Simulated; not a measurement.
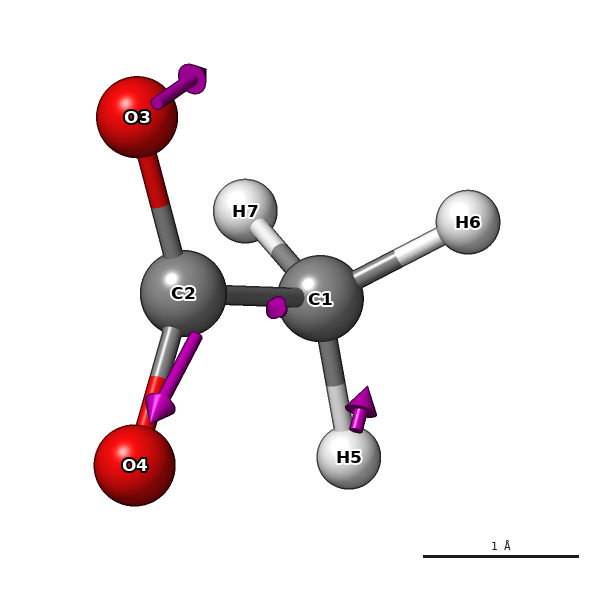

Arrows show the forces on the atoms, 10 Å of arrow for 1 eV/Å; forces under a tenth of the largest aren't drawn. The species has charge −1 and is a spin singlet. Level of theory: PBE0-D4/def2-TZVPD.

Question: On which atom is the force largest, and how large is it?

Answer: On C2: 0.08 eV/Å.

Question: Which bond do the forces act along most?

Answer: C2–O4, now 1.250 Å: the forces pull its atoms together, so a first step downhill shortens it.

List the force components in the frame of the picture (x right, y up, z towards the viewer), in eV/Å.

```json
{"atom": "C1", "Fx": "−0.01", "Fy": "0.01", "Fz": "0.01"}
{"atom": "C2", "Fx": "−0.03", "Fy": "−0.06", "Fz": "0.05"}
{"atom": "O3", "Fx": "0.03", "Fy": "0.02", "Fz": "−0.05"}
{"atom": "O4", "Fx": "0.00", "Fy": "0.00", "Fz": "0.00"}
{"atom": "H5", "Fx": "0.01", "Fy": "0.03", "Fz": "−0.01"}
{"atom": "H6", "Fx": "0.00", "Fy": "0.00", "Fz": "0.00"}
{"atom": "H7", "Fx": "0.00", "Fy": "0.00", "Fz": "0.00"}
```

Timing: the run behind this (7 atoms in its input) took 18 s (wall time) on 2 threads (processor not recorded). The program was a development build.
